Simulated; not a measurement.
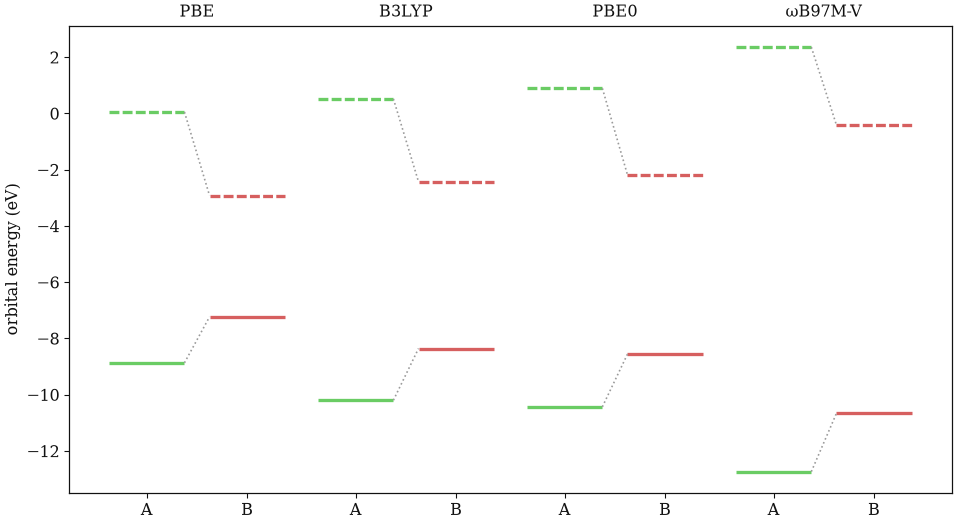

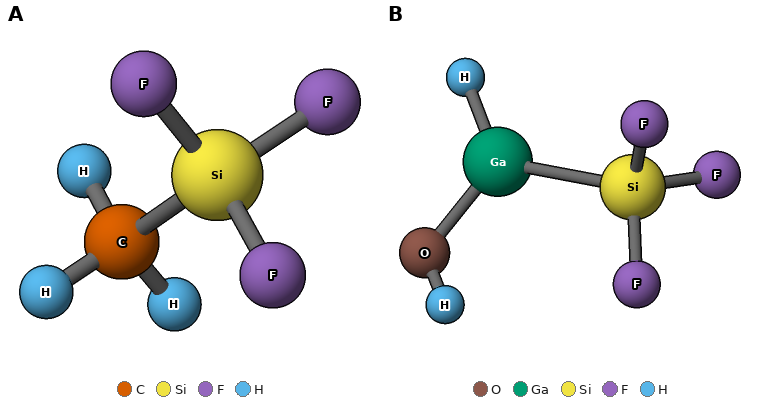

One change: A, CH₃F₃Si (SMILES C[Si](F)(F)F), becomes B, GaSiH₂OF₃ (SMILES [OH][GaH][Si](F)(F)F). CH₃ on Si is replaced by GaH₂O (bound through Ga). HOMO (solid) and LUMO (dashed) computed in def2-TZVPP at PBE0-D4/def2-TZVP geometries, both minima by their frequencies, gas phase. Empty levels above zero depend strongly on the basis.

> What does the change do to HOMO and LUMO?

PBE: the HOMO rises by 1.64 eV, the LUMO falls by 2.97 eV, and the separation goes from 8.92 to 4.31 eV. B3LYP: the HOMO rises by 1.84 eV, the LUMO falls by 2.95 eV, and the separation goes from 10.71 to 5.93 eV. PBE0: the HOMO rises by 1.87 eV, the LUMO falls by 3.07 eV, and the separation goes from 11.32 to 6.38 eV. ωB97M-V: the HOMO rises by 2.07 eV, the LUMO falls by 2.77 eV, and the separation goes from 15.09 to 10.26 eV.

> Do the functionals agree on the effect?

They agree on the direction for both levels; the HOMO shift lies between 1.64 and 2.07 eV and the LUMO shift between −3.07 and −2.77 eV, while the separations themselves differ by up to 6.2 eV between functionals.
